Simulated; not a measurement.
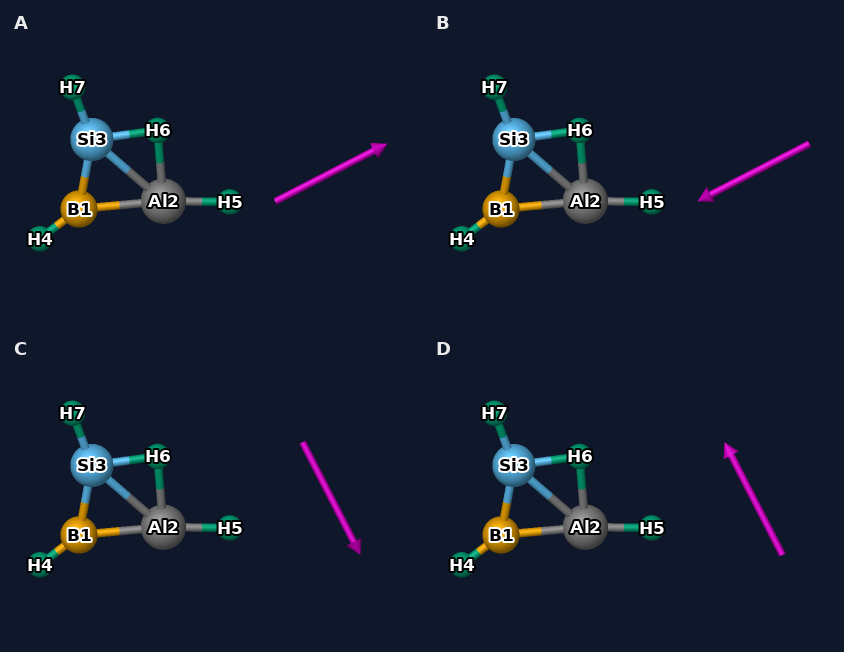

The same molecule four times, each with an arrow. Computed geometry: PBE0-D4/def2-TZVP optimisation. No frequency run is at hand to confirm it as a minimum. Method: RKS PBE0-D4/def2-TZVP.

Which arrow points along the dipole moment, from the negative to the positive end?

A. The dipole moment is 1.45 D; it points from the side of H4 to the side of H5 (the outermost atoms at the two ends).

Cost: the PBE0-D4/def2-TZVP run behind this (7 atoms in its input) took 14 s (wall time) on 2 threads of Arm Neoverse V2. The host was shared, and the program was a development build.
